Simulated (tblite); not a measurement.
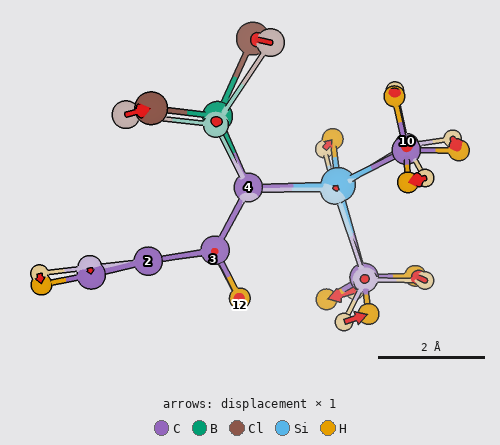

A relaxation of C$_{6}$H$_{9}$BCl$_{2}$Si. The starting structure is drawn faded, the final one solid; red arrows show the displacements, at their true length. The two geometries are superimposed by the best rigid fit.

A ball-and-stick model, seen at a tilt.

All numbers below come from GFN2-xTB geometry optimisation, gas phase in tblite. 

What happened in the run?

A Cl atom moves most after the best rigid fit: 1.01 Å. By element the largest moves are Cl 1.01 Å, H 0.79 Å, C 0.28 Å, B 0.28 Å, Si 0.12 Å. Some distances before and after: Cl–Si 3.444 → 3.279 Å, B–Cl 1.867 → 1.730 Å, B–Cl 1.816 → 1.724 Å, C–Si 1.842 → 1.906 Å. Among the angles between lasting bonds that change: B–C–Si 123.9° → 117.1°, C–Si–C 115.0° → 108.4°, C–Si–H 106.7° → 111.8°. Among other motions, groups turn about C–Si by about 40°, B–C by about 25°. Over 123 geometry steps the energy falls by 17.6 kcal/mol. The run took 2.7 s on 1 thread of Arm Neoverse N1, on a shared host.
